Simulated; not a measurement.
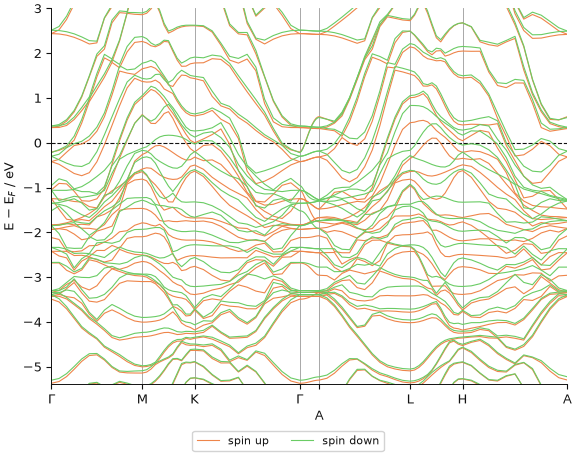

Band structure. Energies are counted from the Fermi level. The path runs straight from each named point to the next.

Structure: WMoIrPdNi, space group P3m1 (No. 156), 5 atoms in the cell; a = 2.766 Å, c = 11.023 Å (hexagonal axes).

Computed with an electronic-structure code: r2SCAN, all-electron LAPW, collinear spin, ferromagnetic start, no spin-orbit coupling, 8×8×2 k mesh, Fermi-Dirac smearing of 0.05 eV.

> Metal, semiconductor or insulator?

A metal: bands cross the Fermi level along this path.

> Which levels at Γ lie nearest to the Fermi level?

At Γ the nearest levels lie 0.21 eV below and 0.34 eV above the Fermi level.

The run ends ferromagnetic, with 0.50 μB a cell. Spin-orbit coupling is left out, which matters for Ir and W. The magnetic state is the one that this start led to; another may lie lower. The k mesh is thin for a metal, so its Fermi level is uncertain by some hundredths of an eV. The cell is at −5 GPa in this functional. The cell was built by a generator and needn't be a form met in nature. Bands are joined in order of energy, so crossings between the computed points show as kinks or gaps.

Timing: the r2SCAN band structure behind this (5 atoms in its input) needed 84 s of wall time on 8 threads of Intel Xeon Platinum 8375C (Ice Lake), with a peak memory of 1.8 GiB. The command was `dft run input.yaml --threads 8 --pin off --max-ram 24576MiB --backend cpu --events-out ev --progress --plain --runs-dir out`. The host was shared with other jobs. The program was a development build.
